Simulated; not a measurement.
## Electronic structure of Hf2O4 (triplet) in real space

```xyz
6

Hf   -0.6796    1.5235    0.2575
Hf    0.3697   -1.2410   -0.0466
O    -0.9925   -0.1024   -0.8660
O     0.7092    0.3306    1.0671
O     0.1454    2.7355   -0.7432
O     0.4478   -3.2462    0.3312
```

Geometry: r2SCAN-D4/def2-SVP; core potentials replace the inner electrons of Hf.

Method: UKS PBE0-D4/def2-TZVP.

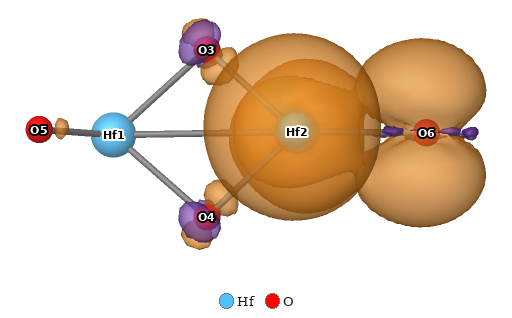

Figure 1. Isosurfaces of the spin density (α minus β) at +0.015 (orange) and −0.015 e/Å³ (purple), seen at a tilt.

> Which atoms carry the spin?

The unpaired spin (2 electrons) lies mostly on Hf2 (about 1.0) and O6 (about 0.9), in electrons by Hirshfeld's partition.

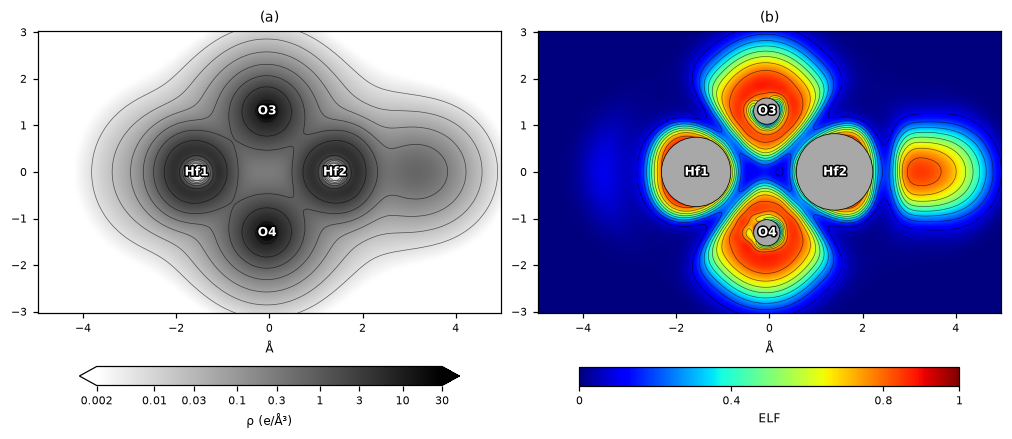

Figure 2. (a) electron density; (b) ELF on the plane of atoms Hf1, Hf2 and O4. Grey discs cover the atomic cores in the ELF map.

> Interpret the plot.

Atoms in the plane: Hf and O.
Hf–Hf (2.97 Å): the density is about 0.29 e/Å³ at the midpoint; the ELF is about 0.15 at the midpoint.
Hf–O (1.96 Å): the density is about 0.91 e/Å³ at the midpoint; the ELF peaks at about 0.80 in the valence shell of O, 0.5 Å from its nucleus, and drops to about 0.25 between the two atoms.
Hf–O (2.00 Å): the density is about 0.81 e/Å³ at the midpoint; the ELF peaks at about 0.85 in the valence shell of O, 0.6 Å from its nucleus, and drops to about 0.25 between the two atoms.

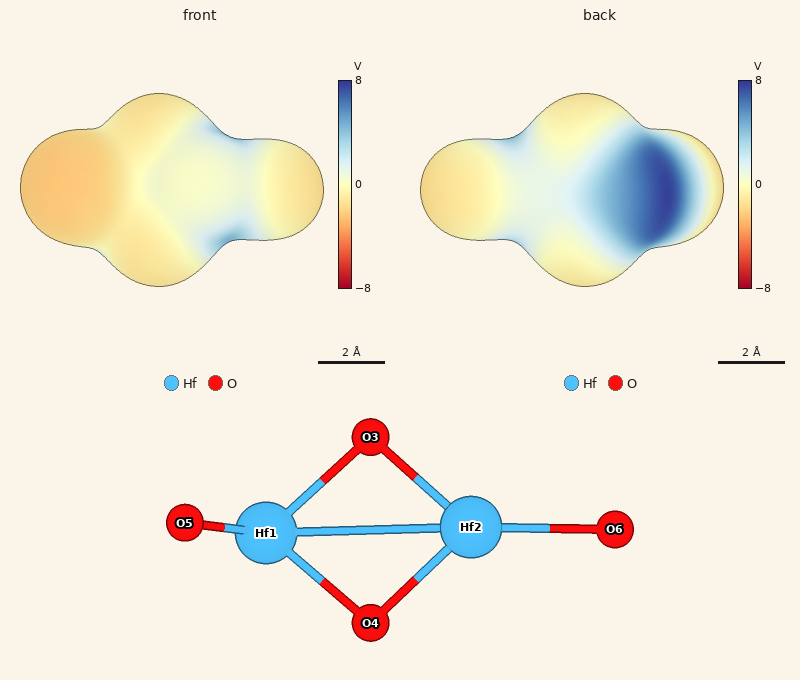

Figure 3. The molecular electrostatic potential painted on the density surface at 0.002 e/bohr³, seen from the front and from behind; the colour scale runs from red (negative) to blue (positive). The bare structure is drawn below in the same view.

> Describe the electrostatic potential map.

The most negative region (about −2.4 V) lies over O5, the most positive (about +7.5 V) over Hf1. O5 is a likely acceptor of a hydrogen bond.

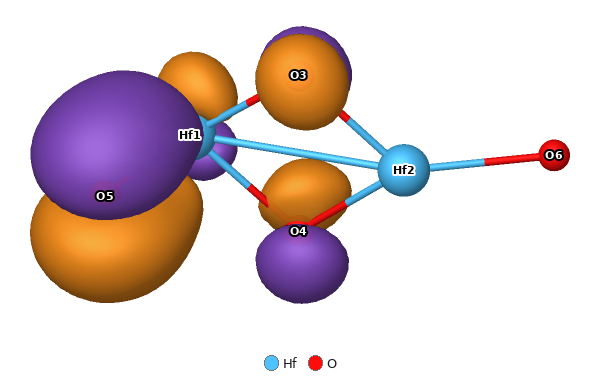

Figure 4. The HOMO−1 (β) at ±0.1 Å⁻³ᐟ² (orange and purple are the two phases), seen at an oblique angle.

> Describe this orbital and give its energy.

Its weight (Hirshfeld) is mainly on O5 (about 65 %), Hf1 (about 15 %), O3 (about 5 %) and O4 (about 5 %). Its energy is −7.99 eV.

The PBE0-D4/def2-TZVP single point behind this (6 atoms in its input) took 14 s on 4 threads of Arm Neoverse V2. Launch command: `dft run in.yaml --threads 4 --pin off --events-out ev --progress --plain --max-ram 4787MiB`. The host was shared with other jobs. The program was a development build.
